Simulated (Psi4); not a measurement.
Energy and gradient calculation, with input and output: P$_{2}$H$_{4}$

The run: energy and gradient calculation of P$_{2}$H$_{4}$. Method and program: PBE0/def2-SVP, RKS (Psi4 1.11).

The geometry comes from this level: PBE0-D4/def2-TZVP.

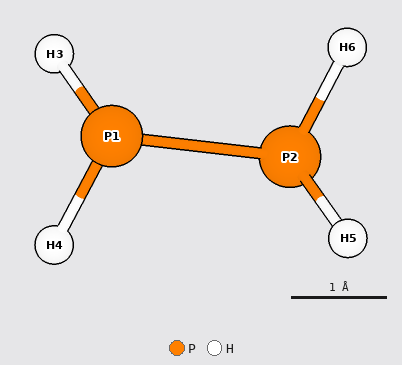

Fig. 1: The structure (ball-and-stick view, seen at a tilt; atoms are numbered from 1 in the order of the input). Bond lengths as drawn: H–P 1.42 Å and P–P 2.23 Å.

### The input (h4p2.dat)
```
memory 1600 mb

molecule mol {
  0 1
  P      0.68993901    -1.98194476    -0.15552446
  P     -0.69012798     1.98251168     0.14758761
  H     -0.93919388    -2.87540727     1.78579119
  H     -1.08111232    -2.63219952    -2.06906113
  H      0.95015430     2.88107645    -1.78182276
  H      1.07034088     2.62596342     2.07302956
  units au
  symmetry c1
  no_reorient
  no_com
}

set globals {
  basis                def2-SVP
  puream               true
  e_convergence        1e-09
  d_convergence        1e-08
  scf_type             pk
  dft_radial_points    99
  dft_spherical_points 590
}

e_tot, wfn = gradient("pbe0", return_wfn=True)
oeprop(wfn, "MULLIKEN_CHARGES", "LOWDIN_CHARGES", "QUADRUPOLE", title="PBE0")
print_variables()
```

Launched with:
```bash
psi4 -i h4p2.dat -o h4p2.out -n 1
```

### What the program printed
```
Psi4 1.11 release

gradient() will perform analytic gradient computation.

   => Loading Basis Set <=

    Name: DEF2-SVP
    Role: ORBITAL
    Keyword: BASIS

         ---------------------------------------------------------
                                   SCF
                              RKS Reference
                        1 Threads,   1525 MiB Core
         ---------------------------------------------------------

  ==> Geometry <==

    Molecular point group: c1
    Full point group: C1

    Geometry (in Bohr), charge = 0, multiplicity = 1:

       Center              X                  Y                   Z               Mass
    ------------   -----------------  -----------------  -----------------  -----------------
         P            0.689939010000    -1.981944760000    -0.155524460000    30.973761998420
         P           -0.690127980000     1.982511680000     0.147587610000    30.973761998420
         H           -0.939193880000    -2.875407270000     1.785791190000     1.007825032230
         H           -1.081112320000    -2.632199520000    -2.069061130000     1.007825032230
         H            0.950154300000     2.881076450000    -1.781822760000     1.007825032230
         H            1.070340880000     2.625963420000     2.073029560000     1.007825032230

  Running in c1 symmetry.

  Rotational constants: A =      2.15252  B =      0.19476  C =      0.19342 [cm^-1]
  Rotational constants: A =  64530.87909  B =   5838.88252  C =   5798.60463 [MHz]
  Nuclear repulsion =   88.619053925091251

  Charge       = 0
  Multiplicity = 1
  Electrons    = 34
  Nalpha       = 17
  Nbeta        = 17

  ==> Algorithm <==

  SCF Algorithm Type is PK.
  DIIS enabled.
  MOM disabled.
  Fractional occupation disabled.
  Guess Type is SAD.
  Energy threshold   = 1.00e-09
  Density threshold  = 1.00e-08
  Integral threshold = 1.00e-12

  ==> Primary Basis <==

  Basis Set: DEF2-SVP
    Blend: DEF2-SVP
    Number of shells: 28
    Number of basis functions: 56
    Number of Cartesian functions: 58
    Spherical Harmonics?: true
    Max angular momentum: 2

  ==> DFT Potential <==

   => LibXC <=

    Version 7.1.2

   => Composite Functional: PBE0 <=

    PBE0 Hyb-GGA Exchange-Correlation Functional

    Deriv               =              1
    GGA                 =           TRUE
    Meta                =          FALSE

    Exchange Hybrid     =           TRUE
    MP2 Hybrid          =          FALSE

   => Exchange Functionals <=

    0.7500   Perdew, Burke & Ernzerhof

   => Exact (HF) Exchange <=

    0.2500               HF

   => Correlation Functionals <=

    1.0000   Perdew, Burke & Ernzerhof

   => LibXC Density Thresholds  <==

    XC_HYB_GGA_XC_PBEH:  1.00E-15

   => Molecular Quadrature <=

    Radial Scheme          =       TREUTLER
    Pruning Scheme         =           NONE
    Nuclear Scheme         =       TREUTLER

    Blocking Scheme        =         OCTREE
    BS radius alpha        =              1
    Pruning alpha          =              1
    Radial Points          =             99
    Spherical Points       =            590
    Total Points           =         332048
    Total Blocks           =           2416
    Max Points             =            256
    Max Functions          =             55
    Weights Tolerance      =       1.00E-15

  ==> Integral Setup <==

  Using in-core PK algorithm.
   Calculation information:
      Number of atoms:                   6
      Number of AO shells:              28
      Number of primitives:             56
      Number of atomic orbitals:        58
      Number of basis functions:        56

      Integral cutoff                 1.00e-12
      Number of threads:                 1

  Performing in-core PK
  Using 2548812 doubles for integral storage.
  We computed 80236 shell quartets total.
  Whereas there are 82621 unique shell quartets.

  ==> DiskJK: Disk-Based J/K Matrices <==

    J tasked:                  Yes
    K tasked:                  Yes
    wK tasked:                  No
    Memory [MiB]:              682
    Schwarz Cutoff:          1E-12

  Cached 100.0% of DFT collocation blocks in 0.451 [GiB].

  Minimum eigenvalue in the overlap matrix is 9.5110654887E-03.
  Reciprocal condition number of the overlap matrix is 2.2002611626E-03.
    Using symmetric orthogonalization.

  ==> Pre-Iterations <==

  SCF Guess: Superposition of Atomic Densities via on-the-fly atomic UHF (no occupation information).

   -------------------------
    Irrep   Nso     Nmo
   -------------------------
     A         56      56
   -------------------------
    Total      56      56
   -------------------------

  ==> Iterations <==

                        Total Energy        Delta E     RMS |[F,P]|

   @RKS iter SAD:  -684.31435055012491   -6.84314e+02   0.00000e+00
   @RKS iter   1:  -684.58386028568088   -2.69510e-01   4.01947e-03 ADIIS/DIIS
   @RKS iter   2:  -684.60163745280374   -1.77772e-02   2.78515e-03 ADIIS/DIIS
   @RKS iter   3:  -684.61718317659722   -1.55457e-02   3.17598e-04 ADIIS/DIIS
   @RKS iter   4:  -684.61741953384160   -2.36357e-04   4.03884e-05 DIIS
   @RKS iter   5:  -684.61742350599536   -3.97215e-06   4.96157e-06 DIIS
   @RKS iter   6:  -684.61742356262084   -5.66255e-08   8.70789e-07 DIIS
   @RKS iter   7:  -684.61742356449315   -1.87231e-09   5.98456e-08 DIIS
   @RKS iter   8:  -684.61742356450316   -1.00044e-11   2.68075e-08 DIIS
   @RKS iter   9:  -684.61742356450588   -2.72848e-12   4.48462e-09 DIIS
  Energy and wave function converged.

  ==> Post-Iterations <==

   Electrons on quadrature grid:
      Ntotal   =   33.9999998289 ; deviation = -1.711e-07

    Orbital Energies [Eh]
    ---------------------

    Doubly Occupied:

       1A    -77.203897     2A    -77.203887     3A     -6.618420
       4A     -6.618378     5A     -4.758230     6A     -4.758059
       7A     -4.757797     8A     -4.757780     9A     -4.754018
      10A     -4.753983    11A     -0.706858    12A     -0.603185
      13A     -0.425633    14A     -0.376524    15A     -0.356222
      16A     -0.338156    17A     -0.251408

    Virtual:

      18A      0.008224    19A      0.035126    20A      0.041727
      21A      0.042599    22A      0.088646    23A      0.299247
      24A      0.323133    25A      0.340267    26A      0.379052
      27A      0.398135    28A      0.403426    29A      0.432766
      30A      0.485419    31A      0.517691    32A      0.566976
      33A      0.593943    34A      0.604729    35A      0.649634
      36A      0.694617    37A      0.698623    38A      0.731516
      39A      0.774272    40A      0.797073    41A      0.844275
      42A      0.970418    43A      0.980689    44A      1.063353
      45A      1.468282    46A      1.487182    47A      1.505372
      48A      1.524369    49A      1.602688    50A      1.685925
      51A      1.712462    52A      1.718450    53A      2.135176
      54A      2.143166    55A      2.191095    56A      2.193706

    Final Occupation by Irrep:
              A
    DOCC [    17 ]
    NA   [    17 ]
    NB   [    17 ]

  @RKS Final Energy:  -684.61742356450588

   => Energetics <=

    Nuclear Repulsion Energy =             88.6190539250912508
    One-Electron Energy =               -1122.4950642693365808
    Two-Electron Energy =                 385.2751662426538246
    DFT Exchange-Correlation Energy =     -36.0165794629144074
    Empirical Dispersion Energy =           0.0000000000000000
    VV10 Nonlocal Energy =                  0.0000000000000000
    Total Energy =                       -684.6174235645058843

Computation Completed

Properties will be evaluated at   0.000000,   0.000000,   0.000000 [a0]

Properties computed using the SCF density matrix

 Multipole Moments:

 ------------------------------------------------------------------------------------
     Multipole            Electronic (a.u.)      Nuclear  (a.u.)        Total (a.u.)
 ------------------------------------------------------------------------------------

 L = 1.  Multiply by 2.5417464519 to convert [e a0] to [Debye]
 Dipole X            :          0.0027366           -0.0026456            0.0000910
 Dipole Y            :         -0.0080253            0.0079369           -0.0000884
 Dipole Z            :          0.1129164           -0.1111159            0.0018005
 Magnitude           :                                                    0.0018049

 ------------------------------------------------------------------------------------

	total time  =          8 seconds =       0.13 minutes

         ------------------------------------------------------------
                                   SCF GRAD
         ------------------------------------------------------------

  ==> Geometry <==

    Molecular point group: c1
    Full point group: C1

    Geometry (in Bohr), charge = 0, multiplicity = 1:

       Center              X                  Y                   Z               Mass
    ------------   -----------------  -----------------  -----------------  -----------------
         P            0.689939010000    -1.981944760000    -0.155524460000    30.973761998420
         P           -0.690127980000     1.982511680000     0.147587610000    30.973761998420
         H           -0.939193880000    -2.875407270000     1.785791190000     1.007825032230
         H           -1.081112320000    -2.632199520000    -2.069061130000     1.007825032230
         H            0.950154300000     2.881076450000    -1.781822760000     1.007825032230
         H            1.070340880000     2.625963420000     2.073029560000     1.007825032230

  Nuclear repulsion =   88.619053925091251

  ==> Basis Set <==

  Basis Set: DEF2-SVP
    Blend: DEF2-SVP
    Number of shells: 28
    Number of basis functions: 56
    Number of Cartesian functions: 58
    Spherical Harmonics?: true
    Max angular momentum: 2

  ==> DirectJKGrad: Integral-Direct SCF Gradients <==

    Gradient:                    1
    J tasked:                  Yes
    K tasked:                  Yes
    wK tasked:                  No
    Integrals threads:           1
    Schwarz Cutoff:          1E-12

  ==> DFT Potential <==

   => LibXC <=

    Version 7.1.2

   => Composite Functional: PBE0 <=

    PBE0 Hyb-GGA Exchange-Correlation Functional

    Deriv               =              1
    GGA                 =           TRUE
    Meta                =          FALSE

    Exchange Hybrid     =           TRUE
    MP2 Hybrid          =          FALSE

   => Exchange Functionals <=

    0.7500   Perdew, Burke & Ernzerhof

   => Exact (HF) Exchange <=

    0.2500               HF

   => Correlation Functionals <=

    1.0000   Perdew, Burke & Ernzerhof

   => LibXC Density Thresholds  <==

    XC_HYB_GGA_XC_PBEH:  1.00E-15

   => Molecular Quadrature <=

    Radial Scheme          =       TREUTLER
    Pruning Scheme         =           NONE
    Nuclear Scheme         =       TREUTLER

    Blocking Scheme        =         OCTREE
    BS radius alpha        =              1
    Pruning alpha          =              1
    Radial Points          =             99
    Spherical Points       =            590
    Total Points           =         332048
    Total Blocks           =           2416
    Max Points             =            256
    Max Functions          =             55
    Weights Tolerance      =       1.00E-15

  -Total Gradient:
     Atom            X                  Y                   Z
    ------   -----------------  -----------------  -----------------
       1       -0.005286919801     0.002369455486     0.000342317736
       2        0.005316881230    -0.002355645504    -0.000327889670
       3        0.001887396064     0.001186032867    -0.002623973674
       4        0.002073427248     0.000854627772     0.002613078975
       5       -0.001911326148    -0.001199705760     0.002627236075
       6       -0.002079459050    -0.000854763987    -0.002630777594

	total time  =          2 seconds =       0.03 minutes

Properties will be evaluated at   0.000000,   0.000000,   0.000000 [a0]

Properties computed using the PBE0 density matrix

 Multipole Moments:

 ------------------------------------------------------------------------------------
     Multipole            Electronic (a.u.)      Nuclear  (a.u.)        Total (a.u.)
 ------------------------------------------------------------------------------------

 L = 1.  Multiply by 2.5417464519 to convert [e a0] to [Debye]
 Dipole X            :          0.0027366           -0.0026456            0.0000910
 Dipole Y            :         -0.0080253            0.0079369           -0.0000884
 Dipole Z            :          0.1129164           -0.1111159            0.0018005
 Magnitude           :                                                    0.0018049

 L = 2.  Multiply by 1.3450342976 to convert [e a0^2] to [Debye ang]
 Quadrupole XX       :        -41.9965362           18.3836988          -23.6128374
 Quadrupole XY       :         32.1394454          -29.9397054            2.1997400
 Quadrupole XZ       :          2.3066846           -2.0518259            0.2548587
 Quadrupole YY       :       -169.7672414          148.2695906          -21.4976508
 Quadrupole YZ       :         -9.7863228            9.6339627           -0.1523601
 Quadrupole ZZ       :        -35.9484335           15.6319574          -20.3164761
 Traceless XX        :         40.5742009          -42.3780502           -1.8038493
 Traceless YY        :        -87.1965044           87.5078416            0.3113373
 Traceless ZZ        :         46.6223035          -45.1297915            1.4925120

 ------------------------------------------------------------------------------------
  Mulliken Charges: (a.u.)
   Center  Symbol    Alpha    Beta     Spin     Total
       1     P     7.52135  7.52135  0.00000 -0.04270
       2     P     7.52134  7.52134  0.00000 -0.04269
       3     H     0.48933  0.48933  0.00000  0.02133
       4     H     0.48932  0.48932  0.00000  0.02136
       5     H     0.48932  0.48932  0.00000  0.02136
       6     H     0.48933  0.48933  0.00000  0.02133

   Total alpha = 17.00000, Total beta = 17.00000, Total charge =  0.00000

  Lowdin Charges: (a.u.)
   Center  Symbol    Alpha    Beta     Spin     Total
       1     P     7.44961  7.44961  0.00000  0.10078
       2     P     7.44960  7.44960  0.00000  0.10079
       3     H     0.52518  0.52518  0.00000 -0.05036
       4     H     0.52521  0.52521  0.00000 -0.05042
       5     H     0.52521  0.52521  0.00000 -0.05042
       6     H     0.52518  0.52518  0.00000 -0.05037

  Total alpha = 17.00000, Total beta = 17.00000, Total charge = -0.00000

  Variable Map:
  ----------------------------------------------------------------------------
  "CURRENT ENERGY"              =>    -684.617423564506
  "CURRENT REFERENCE ENERGY"    =>    -684.617423564506
  "DD SOLVATION ENERGY"         =>       0.000000000000
  "DFT FUNCTIONAL TOTAL ENERGY" =>    -684.617423564506
  "DFT TOTAL ENERGY"            =>    -684.617423564506
  "DFT VV10 ENERGY"             =>       0.000000000000
  "DFT XC ENERGY"               =>     -36.016579462914
  "GRID ELECTRONS ALPHA"        =>      16.999999914432
  "GRID ELECTRONS BETA"         =>      16.999999914432
  "GRID ELECTRONS TOTAL"        =>      33.999999828864
  "NUCLEAR REPULSION ENERGY"    =>      88.619053925091
  "ONE-ELECTRON ENERGY"         =>   -1122.495064269337
  "PCM POLARIZATION ENERGY"     =>       0.000000000000
  "PE ENERGY"                   =>       0.000000000000
  "SCF ITERATION ENERGY"        =>    -684.617423564506
  "SCF ITERATIONS"              =>       9.000000000000
  "SCF TOTAL ENERGY"            =>    -684.617423564506
  "TWO-ELECTRON ENERGY"         =>     385.275166242654
  "XC GRID RADIAL POINTS"       =>      99.000000000000
  "XC GRID SPHERICAL POINTS"    =>     590.000000000000
  "XC GRID TOTAL POINTS"        =>  332048.000000000000

  Array Variable Map:
  ----------------------------------------------------------------------------
  "CURRENT DIPOLE"              =>       0.000091010272 ... 0.001800464567 1 by 3
  "CURRENT GRADIENT"            =>      -0.005286919801 ... -0.002630777594 6 by 3
  "DFT TOTAL GRADIENT"          =>      -0.005286919801 ... -0.002630777594 6 by 3
  "PBE0 DIPOLE"                 =>       0.000091010272 ... 0.001800464567 1 by 3
  "PBE0 QUADRUPOLE"             =>     -23.612837414055 ... -20.316476089257 1 by 6
  "SCF DIPOLE"                  =>       0.000091010272 ... 0.001800464567 1 by 3
  "SCF TOTAL ENERGIES"          =>    -684.314350550125 ... -684.617423564506 1 by 10
  "SCF TOTAL GRADIENT"          =>      -0.005286919801 ... -0.002630777594 6 by 3

    Psi4 run time: 0:00:10.83
```

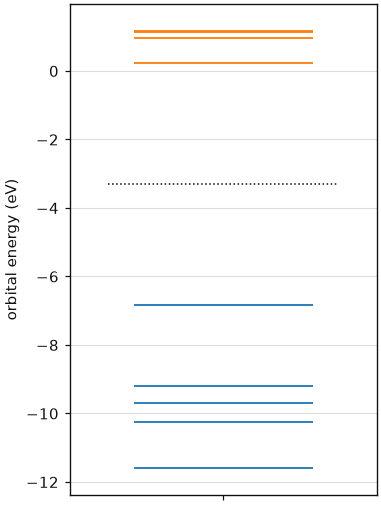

Fig. 2: Orbital energies near the frontier; the dotted line parts filled from empty levels, and levels within 0.02 eV of each other stand side by side. Highest filled −6.84 eV, lowest empty 0.22 eV, 7.06 eV apart.

### Key numbers

| quantity | value |
| --- | --- |
| outcome | converged |
| total energy | −684.617424 hartree |
| basis functions | 56 |
| largest force | 0.300 eV/Å |
| HOMO | −6.84 eV |
| LUMO | 0.22 eV |
| dipole moment | 0.00 D |
| hardware | 1 thread of AMD EPYC (Zen 3), 16 GiB of memory available, shared host |
| wall time | 13 s |
| peak memory | 0.7 GiB |
